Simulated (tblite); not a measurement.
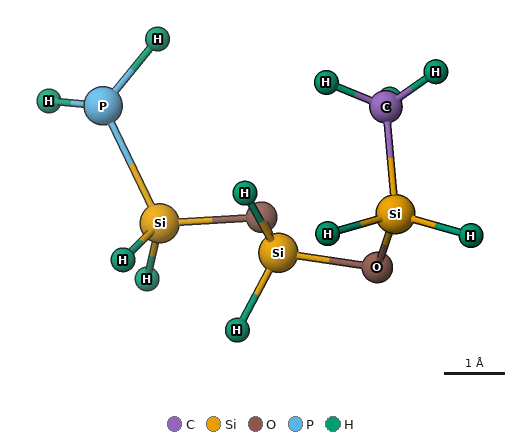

The structure as given in the input (ball-and-stick view, seen at a tilt). Bond lengths as drawn: C–H 1.11 to 1.12 Å, C–Si 1.86 Å, H–P 1.44 Å, H–Si 1.45 to 1.47 Å, O–Si 1.70 to 1.75 Å and P–Si 2.19 Å.

## Geometry relaxation of CH$_{11}$O$_{2}$PSi$_{3}$ (part 1 of 4)

- system: CH$_{11}$O$_{2}$PSi$_{3}$, SMILES C[SiH2]O[SiH2]O[SiH2]P
- method: GFN2-xTB geometry optimisation, gas phase (tblite 0.8.0)

It belongs to a series of runs on one base structure; here: constitutional isomer.

## Input file
```
{"job": {"kind": "relax", "xc": "GFN2-xTB", "basis": "xTB"}, "charge": 0, "multiplicity": 1}
C     -2.356700     1.316700    -0.214400
Si    -2.794900    -0.490100    -0.228700
O     -1.559500    -1.268500     0.739200
Si    -0.126100    -1.132900    -0.171000
O      1.159200    -0.428700     0.705200
Si     2.567500    -0.648400    -0.261200
P      3.430400     1.242200    -0.954400
H     -1.639700     1.546100     0.617800
H     -1.827900     1.612700    -1.142600
H     -3.271400     1.926900    -0.041200
H     -2.577300    -0.982400    -1.597900
H     -4.137300    -0.794100     0.225600
H      0.269400    -2.482300    -0.587700
H     -0.361700    -0.271500    -1.343500
H      2.191300    -1.407800    -1.467200
H      3.483700    -1.490000     0.510800
H      2.690100     2.413600    -0.553700
H      4.852000     1.344900    -0.776200
```

The first line tells a small driver script what to run in tblite; the rest is the geometry in Å.

Launched with:
```bash
OMP_NUM_THREADS=1 python <driver script> task.json out
```

## What the program printed
```
step      E/eV     max force
  0    -645.32876    2.898
  1    -645.77500    1.791
  2    -646.12817    1.562
  3    -646.27934    1.367
  4    -646.60508    1.423
  5    -646.67473    0.867
  6    -646.77462    0.394
  7    -646.80226    0.361
  8    -646.83835    0.425
  9    -646.90330    0.503
 10    -646.98742    0.546
 11    -647.07206    0.526
 12    -647.13220    0.432
 13    -647.17045    0.568
 14    -647.21219    0.529
 15    -647.24823    0.417
 16    -647.28328    0.450
 17    -647.32350    0.511
 18    -647.36992    0.535
 19    -647.42474    0.611
 20    -647.48178    0.716
 21    -647.53375    0.631
 22    -647.58213    0.620
 23    -647.61100    0.462
 24    -647.62931    0.287
 25    -647.64244    0.268
 26    -647.66178    0.298
 27    -647.67262    0.357
 28    -647.69336    0.378
 29    -647.70704    0.261
 30    -647.71876    0.251
 31    -647.72776    0.247
 32    -647.73623    0.202
 33    -647.74422    0.224
 34    -647.75136    0.253
 35    -647.75774    0.166
 36    -647.76283    0.142
 37    -647.76662    0.129
 38    -647.76997    0.124
 39    -647.77351    0.128
 40    -647.77661    0.110
 41    -647.77956    0.127
 42    -647.78273    0.136
 43    -647.78612    0.111
 44    -647.78875    0.091
 45    -647.79025    0.070
 46    -647.79107    0.073
 47    -647.79185    0.066
 48    -647.79309    0.067
 49    -647.79426    0.082
 50    -647.79519    0.070
 51    -647.79584    0.055
 52    -647.79638    0.051
 53    -647.79697    0.051
 54    -647.79757    0.057
 55    -647.79821    0.055
 56    -647.79882    0.059
 57    -647.79933    0.053
 58    -647.79963    0.040
 59    -647.79983    0.034
 60    -647.80002    0.033
 61    -647.80028    0.040
 62    -647.80055    0.039
 63    -647.80078    0.040
 64    -647.80099    0.038
 65    -647.80120    0.038
 66    -647.80141    0.043
 67    -647.80158    0.034
 68    -647.80168    0.019
 69    -647.80175    0.021
 70    -647.80183    0.023
 71    -647.80193    0.033
 72    -647.80209    0.033
 73    -647.80230    0.041
 74    -647.80252    0.037
 75    -647.80273    0.031
 76    -647.80288    0.033
 77    -647.80302    0.028
 78    -647.80317    0.028
 79    -647.80340    0.032
 80    -647.80361    0.028
 81    -647.80379    0.023
 82    -647.80394    0.022
 83    -647.80407    0.028
 84    -647.80421    0.032
 85    -647.80438    0.043
 86    -647.80457    0.030
 87    -647.80492    0.037
 88    -647.80519    0.038
 89    -647.80544    0.041
 90    -647.80586    0.047
 91    -647.80626    0.047
 92    -647.80670    0.052
 93    -647.80717    0.084
 94    -647.80789    0.079
 95    -647.80882    0.088
 96    -647.81006    0.092
 97    -647.81106    0.125
 98    -647.81249    0.094
 99    -647.81353    0.099
100    -647.81545    0.105
101    -647.81667    0.101
102    -647.81336    0.359
103    -647.81794    0.091
104    -647.81825    0.087
105    -647.81955    0.060
106    -647.82024    0.139
107    -647.82108    0.064
108    -647.82207    0.053
109    -647.82328    0.148
110    -647.82443    0.070
111    -647.82591    0.075
112    -647.81823    0.488
113    -647.82740    0.057
114    -647.82809    0.044
115    -647.82481    0.322
116    -647.82907    0.036
117    -647.82950    0.040
118    -647.82993    0.117
119    -647.83026    0.059
120    -647.83059    0.039
121    -647.83153    0.076
122    -647.83237    0.050
123    -647.83283    0.098
124    -647.83352    0.064
125    -647.83425    0.058
126    -647.83477    0.056
127    -647.83533    0.078
128    -647.83614    0.094
129    -647.83789    0.098
130    -647.83948    0.136
131    -647.84127    0.154
132    -647.83586    0.428
133    -647.84450    0.076
134    -647.84589    0.078
135    -647.84758    0.277
136    -647.85034    0.063
137    -647.85238    0.067
138    -647.85340    0.322
139    -647.85700    0.070
140    -647.85883    0.067
141    -647.85912    0.233
142    -647.86232    0.069
143    -647.86346    0.072
144    -647.86388    0.145
145    -647.86579    0.059
146    -647.86656    0.063
147    -647.86822    0.087
148    -647.86869    0.060
149    -647.86927    0.062
150    -647.86975    0.061
151    -647.87031    0.062
152    -647.87095    0.055
153    -647.87140    0.050
154    -647.87183    0.051
155    -647.87228    0.048
156    -647.87279    0.053
157    -647.87336    0.050
158    -647.87407    0.069
159    -647.87496    0.069
160    -647.87596    0.066
161    -647.87686    0.082
162    -647.87768    0.081
163    -647.87839    0.058
164    -647.87898    0.054
165    -647.87939    0.042
166    -647.87975    0.043
167    -647.88018    0.047
168    -647.88058    0.039
169    -647.88088    0.032
170    -647.88106    0.024
171    -647.88120    0.030
172    -647.88135    0.030
173    -647.88155    0.046
174    -647.88177    0.046
175    -647.88202    0.042
176    -647.88226    0.028
177    -647.88249    0.035
178    -647.88271    0.032
179    -647.88297    0.034
180    -647.88329    0.042
181    -647.88365    0.043
182    -647.88396    0.044
183    -647.88425    0.047
184    -647.88453    0.036
185    -647.88510    0.052
186    -647.88562    0.057
187    -647.88619    0.047
188    -647.88655    0.037
189    -647.88679    0.027
190    -647.88695    0.041
191    -647.88715    0.034
192    -647.88739    0.033
193    -647.88785    0.041
194    -647.88813    0.034
195    -647.88862    0.039
196    -647.88893    0.035
197    -647.88912    0.032
198    -647.88920    0.033
199    -647.88931    0.023
200    -647.88944    0.029
201    -647.88954    0.030
202    -647.88967    0.037
203    -647.88982    0.038
204    -647.89001    0.035
205    -647.89024    0.034
206    -647.89050    0.046
207    -647.89080    0.049
208    -647.89119    0.054
209    -647.89168    0.046
210    -647.89223    0.052
211    -647.89280    0.067
212    -647.89301    0.104
213    -647.89402    0.087
214    -647.89483    0.078
215    -647.89669    0.065
216    -647.89732    0.063
217    -647.89789    0.048
218    -647.89854    0.068
219    -647.89911    0.091
220    -647.89982    0.077
221    -647.90081    0.066
222    -647.90120    0.047
223    -647.90166    0.049
224    -647.90212    0.045
225    -647.90251    0.040
226    -647.90284    0.048
227    -647.90310    0.036
228    -647.90338    0.042
229    -647.90367    0.042
230    -647.90401    0.064
231    -647.90443    0.054
232    -647.90498    0.045
233    -647.90569    0.056
234    -647.90654    0.068
235    -647.90729    0.146
236    -647.90833    0.085
237    -647.90982    0.070
238    -647.91179    0.095
239    -647.91324    0.088
240    -647.91443    0.106
241    -647.91441    0.186
242    -647.91586    0.074
243    -647.91642    0.058
244    -647.91725    0.051
245    -647.91773    0.066
246    -647.91831    0.063
247    -647.91873    0.040
248    -647.91903    0.041
249    -647.91919    0.048
250    -647.91932    0.050
251    -647.91947    0.028
252    -647.91956    0.014
253    -647.91961    0.012
254    -647.91965    0.012
255    -647.91967    0.012
256    -647.91970    0.012
257    -647.91972    0.010
```

## Trajectory as extended XYZ (Å, eV, eV/Å), 45 of the 258 frames kept, from step=0 to step=257
```
18
Properties=species:S:1:pos:R:3:forces:R:3 step=0 energy=-645.32876
C    -2.3567    1.3167   -0.2144    0.3640   1.3450   0.6030
Si   -2.7949   -0.4901   -0.2287    0.9650  -1.3050   0.7500
O    -1.5595   -1.2685    0.7392    0.4870   1.2100  -2.5880
Si   -0.1261   -1.1329   -0.1710   -0.2300   0.3050   2.0350
O     1.1592   -0.4287    0.7052   -0.1100  -1.2940  -2.5400
Si    2.5675   -0.6484   -0.2612   -0.5690   0.1410   1.4770
P     3.4304    1.2422   -0.9544   -0.2140   0.6050  -1.5060
H    -1.6397    1.5461    0.6178   -0.7120  -0.1970  -0.6550
H    -1.8279    1.6127   -1.1426   -0.6580   0.0410   0.5520
H    -3.2714    1.9269   -0.0412    0.8530  -0.1580  -0.3790
H    -2.5773   -0.9824   -1.5979   -0.3630  -0.1390   0.1270
H    -4.1373   -0.7941    0.2256    0.1090  -0.2070   0.3100
H     0.2694   -2.4823   -0.5877   -0.3510   0.1510   0.2400
H    -0.3617   -0.2715   -1.3435    0.4360  -0.2000   0.2660
H     2.1913   -1.4078   -1.4672    0.3040   0.2970   0.0690
H     3.4837   -1.4900    0.5108   -0.1720   0.0730   0.1220
H     2.6901    2.4136   -0.5537    1.1390  -0.8870   0.4170
H     4.8520    1.3449   -0.7762   -1.2750   0.2190   0.7000
18
Properties=species:S:1:pos:R:3:forces:R:3 step=6 energy=-646.77462
C    -2.3696    1.3499   -0.1888   -0.0580   0.1730  -0.0360
Si   -2.7894   -0.4876   -0.2369    0.0210  -0.0330   0.0670
O    -1.5373   -1.1725    0.5923    0.1840   0.1060  -0.1440
Si   -0.1111   -1.1484   -0.1735    0.0870  -0.0760  -0.1920
O     1.1890   -0.5152    0.5674    0.0620  -0.0430  -0.0680
Si    2.6206   -0.6025   -0.2351   -0.0710  -0.0710  -0.0040
P     3.3718    1.2646   -1.2331   -0.0700   0.0570   0.0760
H    -1.6704    1.5544    0.6214   -0.1270   0.0110  -0.0620
H    -1.8926    1.6409   -1.1178    0.0670   0.0900  -0.0510
H    -3.2393    1.9786   -0.0720   -0.1440   0.1760   0.0850
H    -2.6640   -1.0192   -1.5919   -0.2460  -0.0200  -0.0780
H    -4.0773   -0.8554    0.3210    0.1170  -0.1410   0.2950
H     0.1942   -2.5261   -0.5319   -0.1420  -0.0390   0.1200
H    -0.2666   -0.2857   -1.3394    0.1900  -0.0690  -0.1430
H     2.2858   -1.3519   -1.4392    0.2650  -0.1910  -0.2210
H     3.4611   -1.4733    0.5878   -0.0300   0.2770   0.1430
H     2.8773    2.2808   -0.4406   -0.1870  -0.0220   0.1680
H     4.6088    1.3750   -0.6309    0.0820  -0.1830   0.0450
18
Properties=species:S:1:pos:R:3:forces:R:3 step=12 energy=-647.13220
C    -2.4582    1.4334   -0.2226    0.0390  -0.1640   0.1270
Si   -2.8111   -0.4534   -0.2296   -0.1150   0.2200  -0.0640
O    -1.4358   -1.0496    0.4520   -0.3770   0.1350  -0.0150
Si   -0.0427   -1.1911   -0.3257   -0.2680   0.0180   0.0640
O     1.2215   -0.5814    0.4719    0.0980  -0.0690  -0.2030
Si    2.6478   -0.6341   -0.3168    0.2650  -0.0310   0.0050
P     3.3136    1.3126   -1.2096    0.0350  -0.0940   0.2180
H    -1.7653    1.5886    0.6008    0.0240   0.0820   0.1100
H    -1.9090    1.7303   -1.1214   -0.3580  -0.0050   0.0930
H    -3.2998    2.1080   -0.0502    0.0960  -0.2670  -0.2940
H    -2.8997   -1.0259   -1.5980   -0.0460   0.1990   0.3220
H    -3.9137   -0.9805    0.5899    0.3130   0.1520  -0.0170
H     0.0811   -2.6266   -0.4413    0.1850  -0.1460  -0.1820
H    -0.0822   -0.3402   -1.4951   -0.0600  -0.1170  -0.4120
H     2.5548   -1.4635   -1.5433    0.1220   0.0210   0.3680
H     3.4453   -1.2520    0.7368    0.1140   0.0230  -0.0760
H     2.8024    2.1940   -0.2711   -0.0200  -0.0550   0.0840
H     4.5424    1.2376   -0.5678   -0.0450   0.1000  -0.1270
18
Properties=species:S:1:pos:R:3:forces:R:3 step=18 energy=-647.36992
C    -2.5166    1.4998   -0.1956   -0.3060  -0.1040  -0.1990
Si   -2.8771   -0.3618   -0.1955    0.3730  -0.1030   0.0290
O    -1.4185   -0.9138    0.3094    0.3020  -0.1590  -0.1800
Si   -0.0694   -1.2409   -0.4868    0.2710  -0.1100  -0.3850
O     1.2509   -0.6922    0.2748   -0.1230  -0.0030   0.0720
Si    2.7570   -0.6718   -0.3192   -0.1570   0.0070  -0.0870
P     3.2554    1.3442   -1.1354    0.0210  -0.1470  -0.0320
H    -1.8349    1.6683    0.6395   -0.1820   0.2860  -0.2030
H    -2.0363    1.7885   -1.1292    0.2120  -0.0630   0.1090
H    -3.3963    2.1267   -0.1275   -0.0710   0.0920   0.2870
H    -3.1461   -0.9464   -1.5166   -0.0780   0.1370   0.0750
H    -3.6716   -1.0001    0.8350   -0.3190   0.1410   0.1190
H     0.0521   -2.7033   -0.4566   -0.0760   0.2230  -0.1860
H     0.0177   -0.5174   -1.7780   -0.2840  -0.3840   0.2420
H     2.8564   -1.5791   -1.4716    0.1030  -0.0180   0.1830
H     3.5185   -1.0740    0.8471    0.1290  -0.1200   0.1130
H     2.7496    2.0739   -0.0776    0.0150   0.0250   0.1200
H     4.5003    1.2057   -0.5573    0.1710   0.3000  -0.0770
18
Properties=species:S:1:pos:R:3:forces:R:3 step=23 energy=-647.61100
C    -2.6224    1.5500   -0.1937    0.1480   0.0790   0.1330
Si   -2.8427   -0.3213   -0.1127   -0.1950  -0.3020   0.2690
O    -1.3274   -0.8799    0.1524   -0.1190  -0.0120  -0.2270
Si   -0.0366   -1.3153   -0.6960   -0.0270  -0.2740   0.2030
O     1.2561   -0.7790    0.1138    0.3450   0.1180  -0.0590
Si    2.8376   -0.7056   -0.2549    0.1940  -0.1200   0.1340
P     3.2237    1.3424   -1.0478   -0.0910   0.1270   0.1700
H    -1.9616    1.8577    0.6138   -0.0770   0.1050   0.0600
H    -2.1048    1.7980   -1.1176   -0.1270   0.1390  -0.0580
H    -3.5405    2.1229   -0.1238    0.0250  -0.0140  -0.0780
H    -3.3631   -0.8011   -1.4092    0.0860  -0.0520   0.2220
H    -3.5750   -0.8923    1.0465    0.1890   0.2310  -0.3520
H     0.0498   -2.7575   -0.6060   -0.0570  -0.2480  -0.0660
H    -0.0667   -0.8191   -2.0588    0.0190   0.1390  -0.0570
H     3.1372   -1.7035   -1.2876   -0.0080   0.0540   0.0190
H     3.6492   -1.0085    0.9440   -0.4070  -0.0060  -0.0930
H     2.7361    1.9628    0.1094    0.1830  -0.0440  -0.2080
H     4.5424    1.3556   -0.6131   -0.0800   0.0810  -0.0090
18
Properties=species:S:1:pos:R:3:forces:R:3 step=29 energy=-647.70704
C    -2.6536    1.5920   -0.1723   -0.0390   0.0670  -0.0140
Si   -2.8309   -0.2982   -0.0694    0.1200   0.1780  -0.1480
O    -1.3020   -0.8692   -0.0089   -0.0920  -0.0750   0.1000
Si    0.0024   -1.4183   -0.7696   -0.1200   0.0640   0.0010
O     1.3105   -0.8256   -0.0166   -0.0210  -0.1870   0.0010
Si    2.9133   -0.7261   -0.2564   -0.1100   0.0080  -0.0020
P     3.1862    1.3581   -1.0111    0.2000  -0.0710  -0.0990
H    -2.0322    1.9718    0.6392   -0.0430  -0.0240  -0.1210
H    -2.1789    1.8586   -1.1170    0.0820  -0.0050   0.1140
H    -3.5971    2.1311   -0.1458   -0.0440  -0.1230   0.0900
H    -3.4657   -0.7908   -1.3016    0.0340  -0.0480   0.0890
H    -3.4841   -0.8325    1.1245    0.0720   0.0460   0.0070
H     0.0087   -2.8678   -0.6551    0.0410  -0.0390   0.0420
H    -0.0360   -0.9081   -2.1290    0.0880   0.0030  -0.1250
H     3.2978   -1.7440   -1.2413    0.0500   0.1110   0.0430
H     3.5618   -0.9693    1.0354   -0.1490  -0.0730  -0.0090
H     2.7758    1.9177    0.1791   -0.1090   0.1280   0.1300
H     4.5151    1.4270   -0.6253    0.0400   0.0410  -0.1000
18
Properties=species:S:1:pos:R:3:forces:R:3 step=35 energy=-647.75774
C    -2.6794    1.6362   -0.1690    0.0560  -0.1030  -0.0070
Si   -2.8012   -0.2511   -0.0625    0.1080  -0.1210  -0.0340
O    -1.3031   -0.8992   -0.0714    0.0720   0.0170  -0.0490
Si   -0.0128   -1.4810   -0.8390    0.0160  -0.0390  -0.0590
O     1.3218   -0.9288   -0.1030   -0.0530  -0.0170   0.0170
Si    2.9231   -0.7335   -0.2482   -0.0430   0.0240  -0.0050
P     3.1942    1.3685   -0.9873   -0.0600  -0.0300   0.0990
H    -2.0830    2.0495    0.6393   -0.0150  -0.0020   0.0500
H    -2.1947    1.9213   -1.0997   -0.0720   0.0850  -0.0190
H    -3.6634    2.0936   -0.1299    0.0460   0.0390  -0.0430
H    -3.5188   -0.8063   -1.2126    0.0020   0.0180  -0.0660
H    -3.3843   -0.7583    1.1716   -0.0080   0.0220   0.1560
H    -0.0028   -2.9349   -0.6731   -0.0550   0.1420  -0.0300
H     0.0153   -0.9715   -2.2087   -0.0450  -0.0800   0.0500
H     3.4252   -1.7296   -1.2040    0.0260   0.1270   0.0360
H     3.4358   -0.9817    1.0991   -0.0160  -0.0320   0.0110
H     2.7807    1.9290    0.2208    0.0760  -0.0030  -0.1350
H     4.5386    1.4842   -0.6635   -0.0360  -0.0490   0.0280
```

Cost: the GFN2-xTB geometry optimisation behind this (18 atoms in its input) took 2.7 s on one thread of Arm Neoverse V1, with a peak memory of 0.18 GiB. The host was shared, so the time is rough.
